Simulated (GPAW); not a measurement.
# Eigenchannels: CN in line between two Si chains

The transmission of CN in line between two Si chains is taken apart here into eigenchannels, independent ways through the junction (PBE in GPAW, DZP basis). They are numbered by size at each energy, so that one number can stand for different waves at different energies. The atoms stand where they were built, without relaxation. Both spins are treated alike.

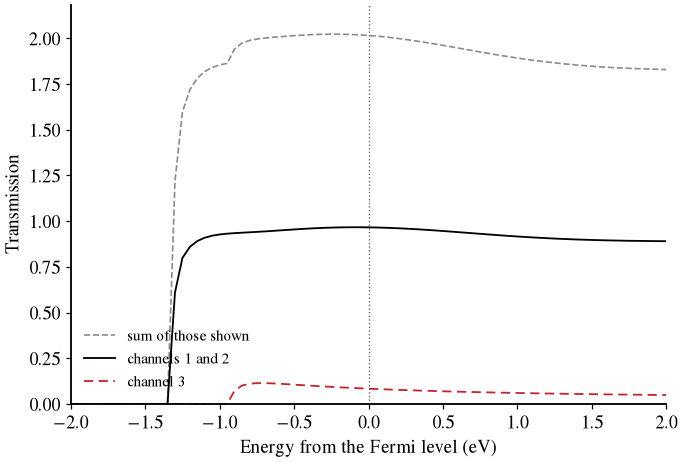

At the Fermi level channel 1, channel 2 and channel 3 pass 0.97, 0.97 and 0.08 of an electron wave for each spin. In this window channel 2 passes more than a tenth only from −1.30 eV on. The leads are straight, evenly spaced chains, which a free chain of such atoms needn't be.

Unless a measurement is named, the values are calculated.

Run time: 42 s on 2 threads of AMD EPYC 9R45 (Zen 5), shared host (GPAW, transmission, PBE, LCAO, Si10CN, 12 atoms, k-mesh 1×1×3, basis dzp, transverse mesh 1×1).
